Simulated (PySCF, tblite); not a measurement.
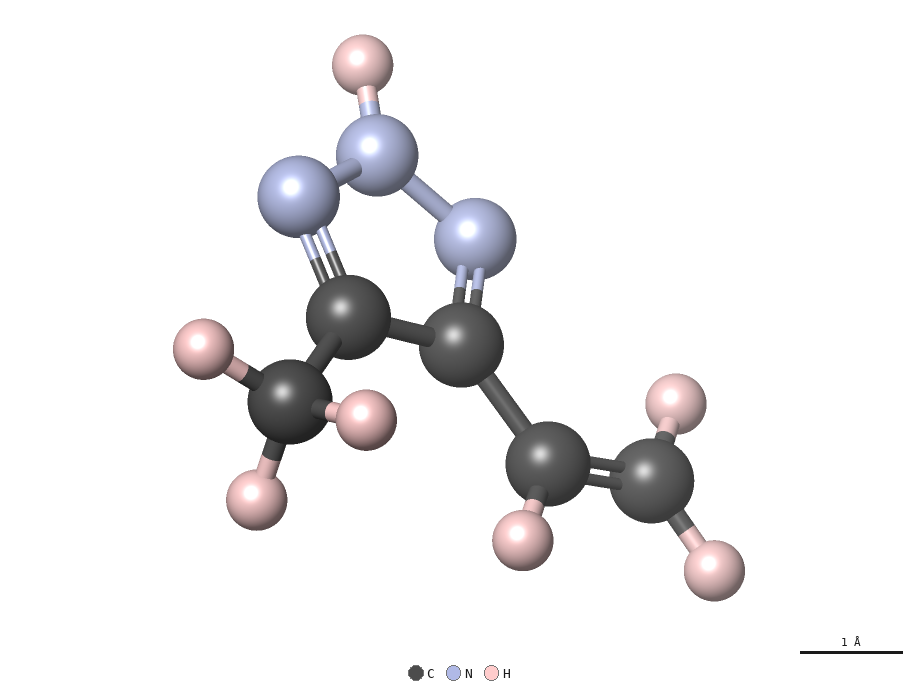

Ball-and-stick drawing of a structure. Multiple sticks mark multiple bonds (one Kekulé form).

The geometry was computed by an optimisation with GFN2-xTB. A GFN2-xTB frequency run at this geometry shows a minimum.

**Which formula does it have?**

C5H7N3, 15 atoms: 5 carbon, 7 hydrogen and 3 nitrogen.

**Write the SMILES.**

C=Cc1n[nH]nc1C

**Which point group does it belong to?**

Cs.

**Count the bonded pairs by element.**

6 C–H, 4 C–C, 2 C–N, 2 N–N, 1 N–H.

The parts below concern this one geometry. Atoms keep their numbers from picture to picture.

**Shape**

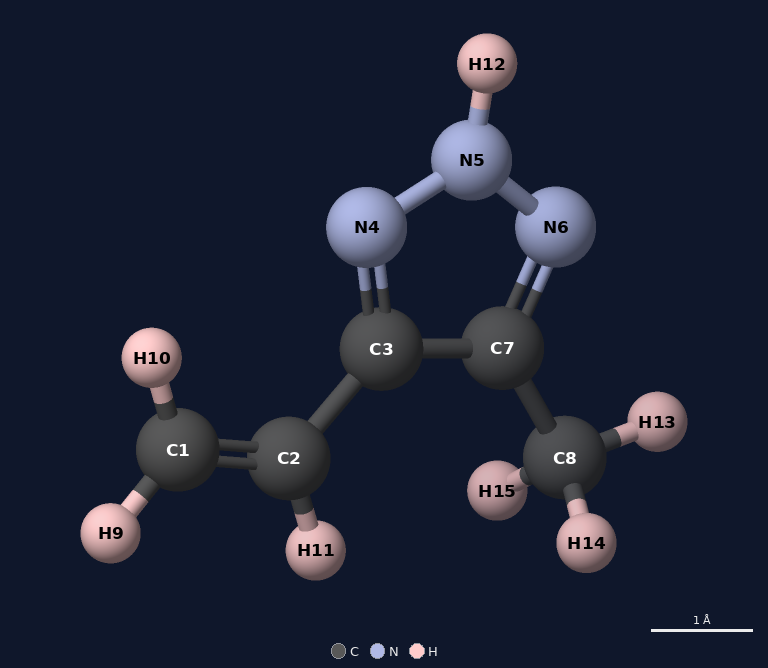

Atoms carry their numbers in the input. A GFN2-xTB frequency run at this geometry shows a minimum.

Estimate the angles C1–C2–C3, C1–C2–H11, C2–C1–H10, C2–C3–N4, C2–C3–C7, C3–C2–H11, C3–N4–N5, C3–C7–N6, C3–C7–C8, N4–N5–H12, N5–N6–C7, N6–C7–C8.

```csv
angle,degrees
C1–C2–C3,123.7
C1–C2–H11,121.3
C2–C1–H10,120.7
C2–C3–N4,124.6
C2–C3–C7,128.0
C3–C2–H11,115.1
C3–N4–N5,104.7
C3–C7–N6,107.7
C3–C7–C8,129.2
N4–N5–H12,122.3
N5–N6–C7,104.7
N6–C7–C8,123.1
```

**Electronic properties**

A GFN2-xTB frequency run at this geometry shows a minimum. Method: PBE0/pcSseg-1, gas phase (PySCF 2.14.0).

What does the calculation give?

- dipole moment: 0.45 D
- HOMO energy (Kohn–Sham orbital): −6.78 eV
- LUMO energy (Kohn–Sham orbital): −0.87 eV
- HOMO–LUMO gap: 5.91 eV

**Quadrupole coupling**

A GFN2-xTB frequency run at this geometry shows a minimum. Electric field gradients from the ground-state density, PBE0/pcSseg-1 (PySCF 2.14.0), non-relativistic apart from any core potentials.

Give the largest field-gradient component, the quadrupole coupling constant and the asymmetry for 14N at N4 (Q = 20.44 mb), 14N at N5 (Q = 20.44 mb), 14N at N6 (Q = 20.44 mb), 2H at H9 (Q = 2.86 mb), 2H at H10 (Q = 2.86 mb), 2H at H11 (Q = 2.86 mb), 2H at H12 (Q = 2.86 mb).

```tsv
atom	V_zz (a.u.)	e²qQ/h (MHz)	η
N4	−1.051	−5.05	0.40
N5	−0.776	−3.73	0.49
N6	−1.052	−5.05	0.42
H9	0.338	0.227	0.04
H10	0.334	0.224	0.04
H11	0.323	0.217	0.08
H12	0.394	0.265	0.16
```

**NMR shielding**

The questions are on isotropic NMR shieldings of the H atoms. A GFN2-xTB frequency run at this geometry shows a minimum. Properties computed with GIAO PBE0/pcSseg-1 NMR shielding, non-relativistic, gas phase (PySCF 2.14.0).

List the isotropic NMR shieldings of the H atoms.

```tsv
atom	σ (ppm)
H9	26.02
H10	24.92
H11	24.85
H12	21.12
H13	28.94
H14	29.34
H15	29.34
```

Wall time with 15 atoms in the input: PBE0/pcSseg-1 NMR shielding in PySCF, 29 s, on one thread of Arm Neoverse V1. The hosts were shared, so the times are rough.
